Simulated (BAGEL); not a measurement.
# One shape, several levels: BH3O3 (boric acid)

Aim: a comparison of 6 runs (HF/ANO-RCC-MB, HF/STO-3G, HF/3-21G, B3LYP/6-31G*, PBE0/def2-SVP, B3LYP/6-31++G**) of BH3O3 (boric acid). 

The calculation is run with BAGEL 1.2.2.

4 further runs of the same task are left out: 2 that didn't finish, 2 set aside as unsound or not needed.

### 1 Starting point

BH3O3 has 7 atoms, charge 0, and is taken as a singlet. As SMILES, `OB(O)O`. The coordinates come from a PBE0-D4/def2-TZVP relaxation. This is a higher conformer, about 20 kJ/mol above the lowest found by a separate search.

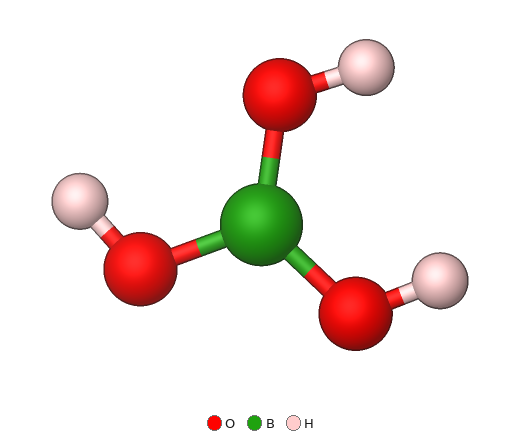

Viewed from a chosen angle; oxygen red, boron green, hydrogen pink.

### 2 Energy and gradient at HF/ANO-RCC-MB (DKH2, density fitting with svp-jkfit) (run 1)

The input, input.json:

```json
{ "bagel": [

{
  "title": "molecule",
  "basis": "ano-rcc-mb.json",
  "df_basis": "svp-jkfit",
  "angstrom": true,
  "dkh": true,
  "geometry": [
    { "atom": "O", "xyz": [      -1.109700,       0.802600,       0.321900 ] },
    { "atom": "B", "xyz": [      -0.012200,      -0.006800,       0.228700 ] },
    { "atom": "O", "xyz": [       0.501200,      -0.469300,       1.400100 ] },
    { "atom": "O", "xyz": [       0.600700,      -0.381300,      -0.945400 ] },
    { "atom": "H", "xyz": [      -1.457400,       1.118600,      -0.511500 ] },
    { "atom": "H", "xyz": [       1.266800,      -1.028200,       1.254500 ] },
    { "atom": "H", "xyz": [       0.210500,      -0.035700,      -1.748300 ] }
  ]
},

{
  "title": "force",
  "method": [
    { "title": "hf" }
  ]
}

]}
```

The basis set ANO-RCC-MB is read from a file made from the Basis Set Exchange's data (not shown).

Started as:

```bash
$ BAGEL_NUM_THREADS=1 BAGEL input.json > input.out
```

Log:

```text
* using 1 threads per process

  ===============================================================
  ===============================================================

  *** Geometry ***

  { "atom" : "O", "xyz" : [     -2.097029,      1.516694,      0.608303 ] },
  { "atom" : "B", "xyz" : [     -0.023055,     -0.012850,      0.432180 ] },
  { "atom" : "O", "xyz" : [      0.947131,     -0.886848,      2.645806 ] },
  { "atom" : "O", "xyz" : [      1.135158,     -0.720553,     -1.786547 ] },
  { "atom" : "H", "xyz" : [     -2.754087,      2.113848,     -0.966595 ] },
  { "atom" : "H", "xyz" : [      2.393905,     -1.943016,      2.370661 ] },
  { "atom" : "H", "xyz" : [      0.397787,     -0.067463,     -3.303808 ] },

  Number of auxiliary basis functions:      360

  Since a DF basis is specified, we compute 2- and 3-index integrals:
    o Being stored without compression. Storage requirement is 0.002 GB

  Number of basis functions:       23
  Number of electrons      :       32

    * METHOD: MOLECULE                             0.12

  The gradients will be computed analytically.

  *** RHF ***

  === Nuclear Repulsion ===
   116.2296344745

      * DIIS with orbital gradients will be used.

  === RHF iteration (ano-rcc-mb.json) ===
      0       -250.98444416          0.02248208           0.00
      1       -251.07865114          0.00598635           0.01
      2       -251.08334254          0.00099966           0.01
      3       -251.08358658          0.00019596           0.00
      4       -251.08359461          0.00004826           0.00
      5       -251.08359539          0.00000830           0.01
      6       -251.08359542          0.00000187           0.00
      7       -251.08359542          0.00000051           0.00
      8       -251.08359542          0.00000011           0.00
      9       -251.08359542          0.00000003           0.01
     10       -251.08359542          0.00000001           0.01
    * SCF iteration converged.

    * Permanent dipole moment:
           (   -0.010945,    -0.087207,     1.378643) a.u.

  * Nuclear energy gradient

    o Atom   0
        x          0.0226708446
        y         -0.0135782767
        z         -0.0473999283
    o Atom   1
        x          0.0017866494
        y         -0.0003146113
        z         -0.0146834636
    o Atom   2
        x          0.0208390201
        y         -0.0115119428
        z         -0.0575105866
    o Atom   3
        x         -0.0435911080
        y          0.0327478628
        z         -0.0049192885
    o Atom   4
        x          0.0365939213
        y         -0.0312278963
        z          0.0583233555
    o Atom   5
        x         -0.0593842219
        y          0.0442604247
        z         -0.0018138264
    o Atom   6
        x          0.0210848945
        y         -0.0203755604
        z          0.0680037380
  * Gradient computed with                              1.44

    * METHOD: FORCE                                1.63

  ===============================================================
```

Run time: 2 s. Hardware: 1 thread of Intel Xeon 6975P-C (Granite Rapids), shared host; peak memory 0.24 GiB.

### 3 A single-point energy at HF/STO-3G (run 2)

Edit input.json of step 2 so:

```diff
@@ -4,6 +4,5 @@
   "title": "molecule",
-  "basis": "ano-rcc-mb.json",
-  "df_basis": "svp-jkfit",
+  "basis": "sto-3g",
+  "df_basis": "qzvpp-jkfit",
   "angstrom": true,
-  "dkh": true,
   "geometry": [
@@ -19,8 +18,5 @@
 
-{
-  "title": "force",
-  "method": [
-    { "title": "hf" }
-  ]
-}
+{ "title": "hf", "charge": 0, "df": false },
+
+{ "title": "print", "file": "orbitals.molden", "orbitals": true }
```

Started as:

```bash
$ BAGEL_NUM_THREADS=1 BAGEL input.json > input.out
```

Log:

```text
* using 1 threads per process

  ===============================================================
  ===============================================================

  *** Geometry ***

  { "atom" : "O", "xyz" : [     -2.097029,      1.516694,      0.608303 ] },
  { "atom" : "B", "xyz" : [     -0.023055,     -0.012850,      0.432180 ] },
  { "atom" : "O", "xyz" : [      0.947131,     -0.886848,      2.645806 ] },
  { "atom" : "O", "xyz" : [      1.135158,     -0.720553,     -1.786547 ] },
  { "atom" : "H", "xyz" : [     -2.754087,      2.113848,     -0.966595 ] },
  { "atom" : "H", "xyz" : [      2.393905,     -1.943016,      2.370661 ] },
  { "atom" : "H", "xyz" : [      0.397787,     -0.067463,     -3.303808 ] },

  Number of auxiliary basis functions:      360

  Since a DF basis is specified, we compute 2- and 3-index integrals:
    o Being stored without compression. Storage requirement is 0.002 GB

  Number of basis functions:       23
  Number of electrons      :       32

    * METHOD: MOLECULE                             0.06

  *** RHF ***

  === Nuclear Repulsion ===
   116.2296344745

      * DIIS with orbital gradients will be used.

  === RHF iteration (sto-3g) ===
      0       -247.50930515          0.03662793           0.02
      1       -247.75954807          0.00813550           0.02
      2       -247.77849569          0.00235290           0.02
      3       -247.78023648          0.00065864           0.02
      4       -247.78039292          0.00013313           0.02
      5       -247.78039913          0.00001591           0.02
      6       -247.78039920          0.00000366           0.02
      7       -247.78039921          0.00000096           0.02
      8       -247.78039921          0.00000028           0.02
      9       -247.78039921          0.00000008           0.02
     10       -247.78039921          0.00000002           0.02
     11       -247.78039921          0.00000001           0.02
    * SCF iteration converged.

    * Permanent dipole moment:
           (   -0.009492,    -0.065378,     1.047464) a.u.

    * METHOD: HF                                   0.25

    * METHOD: PRINT                                0.00

  ===============================================================
```

Wall time 0.62 s (1 thread of Intel Xeon 6975P-C (Granite Rapids), shared host); peak memory 0.24 GiB.

### 4 The energy at HF/3-21G (run 3)

The input, job.json:

```json
{ "bagel": [

{
  "title": "molecule",
  "basis": "3-21g",
  "df_basis": "qzvpp-jkfit",
  "angstrom": true,
  "geometry": [
    { "atom": "O", "xyz": [   -1.109700,    0.802600,    0.321900 ] },
    { "atom": "B", "xyz": [   -0.012200,   -0.006800,    0.228700 ] },
    { "atom": "O", "xyz": [    0.501200,   -0.469300,    1.400100 ] },
    { "atom": "O", "xyz": [    0.600700,   -0.381300,   -0.945400 ] },
    { "atom": "H", "xyz": [   -1.457400,    1.118600,   -0.511500 ] },
    { "atom": "H", "xyz": [    1.266800,   -1.028200,    1.254500 ] },
    { "atom": "H", "xyz": [    0.210500,   -0.035700,   -1.748300 ] }
  ]
},
{
  "title": "hf",
  "df": false
},
{
  "title": "print",
  "file": "orbitals.molden",
  "orbitals": true
}

]}
```

Started as:

```bash
$ BAGEL_NUM_THREADS=1 BAGEL job.json > job.out
```

Log:

```text
* using 1 threads per process

  ===============================================================
  ===============================================================

  *** Geometry ***

  { "atom" : "O", "xyz" : [     -2.097029,      1.516694,      0.608303 ] },
  { "atom" : "B", "xyz" : [     -0.023055,     -0.012850,      0.432180 ] },
  { "atom" : "O", "xyz" : [      0.947131,     -0.886848,      2.645806 ] },
  { "atom" : "O", "xyz" : [      1.135158,     -0.720553,     -1.786547 ] },
  { "atom" : "H", "xyz" : [     -2.754087,      2.113848,     -0.966595 ] },
  { "atom" : "H", "xyz" : [      2.393905,     -1.943016,      2.370661 ] },
  { "atom" : "H", "xyz" : [      0.397787,     -0.067463,     -3.303808 ] },

  Number of auxiliary basis functions:      360

  Since a DF basis is specified, we compute 2- and 3-index integrals:
    o Being stored without compression. Storage requirement is 0.005 GB

  Number of basis functions:       42
  Number of electrons      :       32

    * METHOD: MOLECULE                             0.06

  *** RHF ***

  === Nuclear Repulsion ===
   116.2296344745

      * DIIS with orbital gradients will be used.

  === RHF iteration (3-21g) ===
      0       -244.76830570          0.04589153           0.02
      1       -249.23921377          0.07260429           0.02
      2       -249.65088692          0.03519628           0.02
      3       -249.79143120          0.00321497           0.02
      4       -249.79397284          0.00111970           0.02
      5       -249.79418780          0.00032337           0.02
      6       -249.79421241          0.00004330           0.02
      7       -249.79421309          0.00001118           0.02
      8       -249.79421313          0.00000437           0.02
      9       -249.79421313          0.00000157           0.02
     10       -249.79421313          0.00000026           0.02
     11       -249.79421313          0.00000009           0.02
     12       -249.79421313          0.00000003           0.02
     13       -249.79421313          0.00000001           0.02
     14       -249.79421313          0.00000000           0.02
    * SCF iteration converged.

    * Permanent dipole moment:
           (   -0.008512,    -0.100720,     1.547768) a.u.

    * METHOD: HF                                   0.34

    * METHOD: PRINT                                0.00

  ===============================================================
```

Wall time 0.7 s (1 thread of Intel Xeon 6975P-C (Granite Rapids), shared host); peak memory 0.24 GiB.

Runs 4 to 5 aren't shown in full; the table further down has their settings and results.

### 5 A single-point energy at B3LYP/6-31++G(d,p) (density fitting with svp-jkfit, spherical functions) (run 6)

The input, job.json:

```json
{ "bagel": [

{
  "title": "molecule",
  "basis": "6-31++gss.json",
  "df_basis": "svp-jkfit",
  "angstrom": "true",
  "geometry": [
    { "atom": "O", "xyz": [      -1.109700,       0.802600,       0.321900 ] },
    { "atom": "B", "xyz": [      -0.012200,      -0.006800,       0.228700 ] },
    { "atom": "O", "xyz": [       0.501200,      -0.469300,       1.400100 ] },
    { "atom": "O", "xyz": [       0.600700,      -0.381300,      -0.945400 ] },
    { "atom": "H", "xyz": [      -1.457400,       1.118600,      -0.511500 ] },
    { "atom": "H", "xyz": [       1.266800,      -1.028200,       1.254500 ] },
    { "atom": "H", "xyz": [       0.210500,      -0.035700,      -1.748300 ] }
  ]
},

{ "title": "ks", "xc_func": "b3lyp", "charge": 0 },

{ "title": "print", "file": "orbitals.molden", "orbitals": "true" }

]}
```

The basis set 6-31++G** is read from a file made from the Basis Set Exchange's data (not shown).

Started as:

```bash
$ BAGEL_NUM_THREADS=1 BAGEL job.json > job.out
```

Log:

```text
* using 1 threads per process

  ===============================================================
  ===============================================================

  *** Geometry ***

  { "atom" : "O", "xyz" : [     -2.097029,      1.516694,      0.608303 ] },
  { "atom" : "B", "xyz" : [     -0.023055,     -0.012850,      0.432180 ] },
  { "atom" : "O", "xyz" : [      0.947131,     -0.886848,      2.645806 ] },
  { "atom" : "O", "xyz" : [      1.135158,     -0.720553,     -1.786547 ] },
  { "atom" : "H", "xyz" : [     -2.754087,      2.113848,     -0.966595 ] },
  { "atom" : "H", "xyz" : [      2.393905,     -1.943016,      2.370661 ] },
  { "atom" : "H", "xyz" : [      0.397787,     -0.067463,     -3.303808 ] },

  Number of auxiliary basis functions:      360

  Since a DF basis is specified, we compute 2- and 3-index integrals:
    o Being stored without compression. Storage requirement is 0.023 GB

  Number of basis functions:       90
  Number of electrons      :       32

    * METHOD: MOLECULE                             0.10

  *** Kohn-Sham DFT ***

    * Removing 12475 points whose weight is below 1.00e-10
    * Grid points: 91867

  === Nuclear Repulsion ===
   116.2296344745

       - DIIS with orbital gradients will be used.

  === KS iteration (b3lyp / 6-31++gss.json) ===
      0       -232.40365851          0.13218845           0.24
      1       -217.44574638          0.20938389           0.23
      2       -239.49321207          0.13248552           0.28
      3       -251.26513930          0.05574021           0.36
      4       -252.40114339          0.01771100           0.22
      5       -252.49395124          0.00561949           0.24
      6       -252.50231730          0.00273154           0.25
      7       -252.50477733          0.00021721           0.24
      8       -252.50477348          0.00025091           0.28
      9       -252.50479319          0.00004312           0.23
     10       -252.50479378          0.00000648           0.24
     11       -252.50479379          0.00000123           0.25
     12       -252.50479379          0.00000031           0.25
     13       -252.50479379          0.00000014           0.23
     14       -252.50479379          0.00000002           0.22
     15       -252.50479379          0.00000001           0.21
    * SCF iteration converged.

    * Permanent dipole moment:
           (    0.001701,    -0.089263,     1.272415) a.u.

    * METHOD: KS                                   4.37

    * METHOD: PRINT                                0.01

  ===============================================================
```

Run time: 4.8 s. Hardware: 1 thread of Intel Xeon 6975P-C (Granite Rapids), shared host; peak memory 0.38 GiB.

### 6 All runs side by side

| run | level | integral approximation | gradient kind | energy (Eh) | dipole moment (D) | wall time |
| --- | --- | --- | --- | --- | --- | --- |
| 1 | HF/ANO-RCC-MB (DKH2, density fitting with svp-jkfit) | svp-jkfit | analytic | -251.083595 | 3.51 | 2 s |
| 2 | HF/STO-3G | none | – | -247.780399 | 2.67 | 0.62 s |
| 3 | HF/3-21G | none | – | -249.794213 | 3.94 | 0.7 s |
| 4 | B3LYP/6-31G* (density fitting with qzvpp-jkfit, Cartesian functions) | qzvpp-jkfit | analytic | -252.466390 | 3.13 | 6.6 s |
| 5 | PBE0/def2-SVP (density fitting with qzvpp-jkfit) | qzvpp-jkfit | analytic | -252.021846 | 3.13 | 6.9 s |
| 6 | B3LYP/6-31++G** (density fitting with svp-jkfit, spherical functions) | svp-jkfit | – | -252.504794 | 3.24 | 4.8 s |

### 7 Summary of results

| quantity | value |
| --- | --- |
| run 6: total energy | -252.50479 Eh |
| run 6: dipole moment | 3.24 D |
| run 6: HOMO energy | -8.94 eV |
| run 6: LUMO energy | -1.01 eV |
| run 6: HOMO–LUMO gap | 7.93 eV |

In words: The dipole moment (its size) runs from 2.67 D (HF/STO-3G) to 3.94 D (HF/3-21G). Over runs 2, 3, 6 the HOMO–LUMO gap runs from 7.93 eV (B3LYP/6-31++G**) to 20.89 eV (HF/STO-3G). The two ends differ in method and basis. Totals of different functionals can't be ranked against each other. In runs 1, 2 the basis is minimal, so the values are rough. All runs together took 22 s, the longest 6.9 s.
